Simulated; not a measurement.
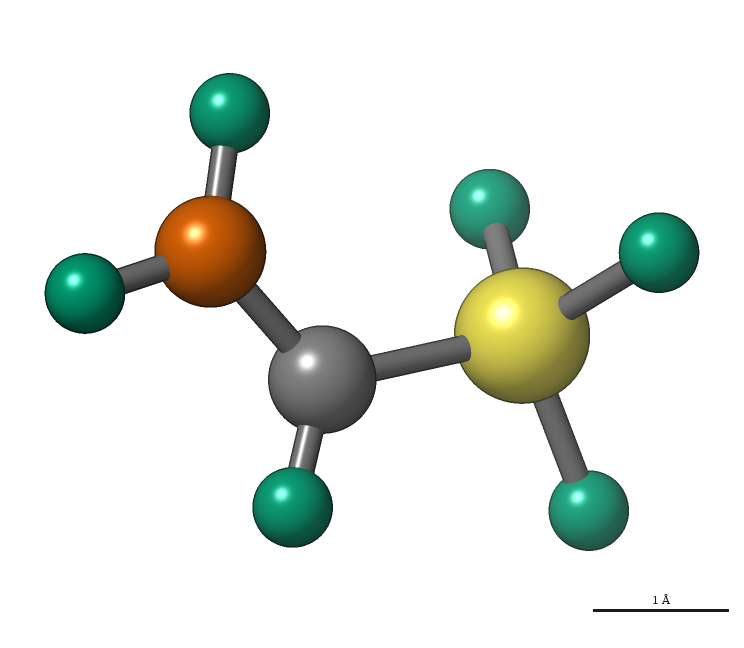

Simulated data, not a measurement (program: the program).

Rendered structure (ball-and-stick style). Every bond is drawn as one stick, whatever its order. Colours: carbon orange, nitrogen grey, silicon yellow, hydrogen teal.

State: neutral, doublet.

Count the atoms of each element.

Answer. CH6NSi, 9 atoms: 1 carbon, 6 hydrogen, 1 nitrogen and 1 silicon.

How many bonds of each kind are drawn?

Answer. 3 Si–H, 2 C–H, 1 C–N, 1 N–Si, 1 N–H. Sticks follow a distance rule.

The PBE0-D4/def2-TZVP run behind this (9 atoms in its input) took 6.5 min (wall time) on 4 threads of AMD EPYC. The host was shared, so the time is rough. The program was a development build.
